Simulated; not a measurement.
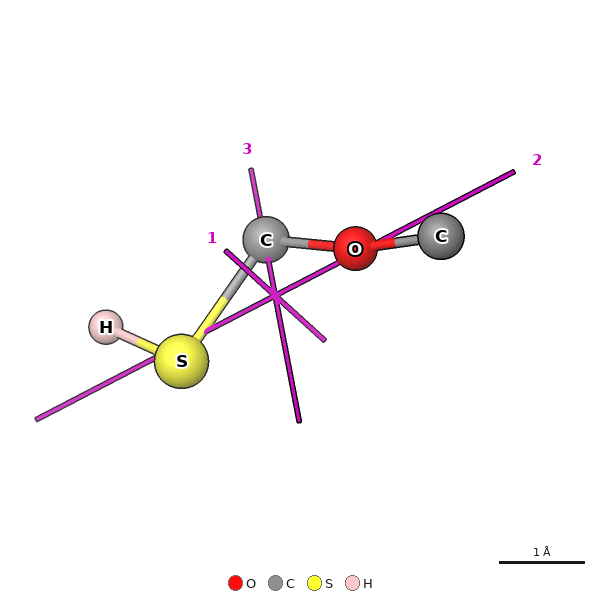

The three principal axes of inertia are drawn and numbered. Atoms fade into the background with distance from the viewer. State: neutral, doublet. The computed structure is the end point of a PBE-D4/def2-SVP optimisation. No frequency run is at hand to confirm it as a minimum. Masses are those of the most abundant isotopes; constants are for the rigid equilibrium geometry.

Which line is the a axis (least moment of inertia), which b and which c?

a is line 2, b is line 3, c is line 1; the moments are 13.0, 148, 161 u Å².

Classify the rotor and give the rotational constants (cm⁻¹).

An asymmetric top (Cs): A = 1.30, B = 0.114, C = 0.105 cm⁻¹. Ray's parameter κ is −0.98, close to the prolate limit.

Timing: the calculation behind this (5 atoms in its input) took 12 s of wall time on 2 threads of Intel Xeon Platinum 8259CL. The host was shared with other jobs. The program was a development build.
